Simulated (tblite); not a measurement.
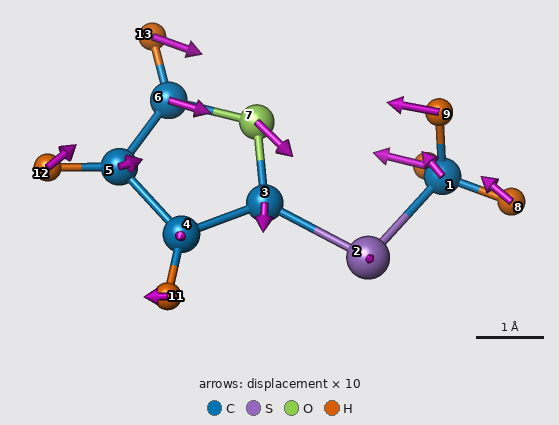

This is a relaxation of C₅H₆OS. The starting structure is drawn; purple arrows show the displacements, 10 times their true length. The two geometries are superimposed by the best rigid fit.

A ball-and-stick model, seen at a tilt.

The calculation used GFN2-xTB geometry optimisation, gas phase (tblite 0.8.0). 

What happened in the run?

Over 32 geometry steps the energy falls by 1.18 kcal/mol. The atom that moves furthest after the best rigid fit is an H atom (0.084 Å). By element the largest moves are H 0.084 Å, O 0.080 Å, C 0.067 Å, S 0.012 Å. Some distances before and after: C–C 1.375 → 1.358 Å, C–O 1.361 → 1.346 Å, C–S 1.803 → 1.817 Å, C–H 1.099 → 1.085 Å. Bond angles that change, for instance: S–C–O 122.8° → 119.2°, S–C–C 127.2° → 129.9°, H–C–H 108.2° → 110.5°. Cost: 0.29 s on 1 thread of Intel(R) Xeon(R) Platinum 8259CL CPU @ 2.50GHz (shared host).
